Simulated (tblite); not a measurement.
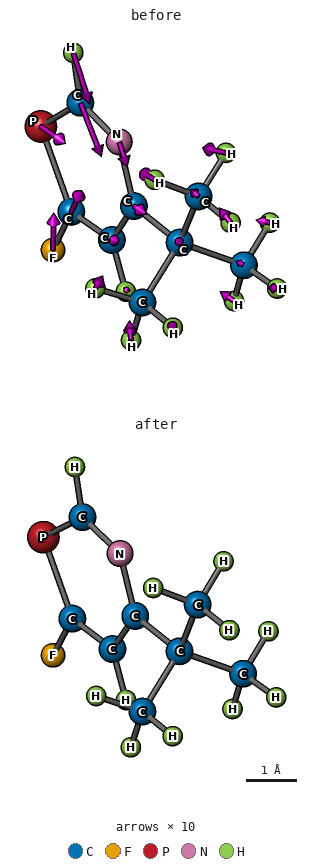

The structure of C8H11FNP before (top) and after (bottom) a relaxation, at one scale. The purple arrows give the displacements, 10 times their true length.

A ball-and-stick model, seen from a free direction.

These are results of tblite, GFN2-xTB geometry optimisation, gas phase, not measurements. 

Q: Summarise the run.

A: Over 28 geometry steps the energy falls by 9.09 kcal/mol. The atom that moves furthest after the best rigid fit is a C atom (0.12 Å). Largest moves by element: C 0.12 Å, H 0.11 Å, F 0.09 Å, P 0.09 Å, N 0.06 Å. Some distances before and after: C–P 1.830 → 1.745 Å, C–N 1.353 → 1.307 Å, C–N 1.359 → 1.323 Å, C–C 1.549 → 1.516 Å. Among the angles between lasting bonds that change: P–C–N 125.9° → 129.8°, C–C–P 124.1° → 126.8°, P–C–H 118.8° → 116.1°.
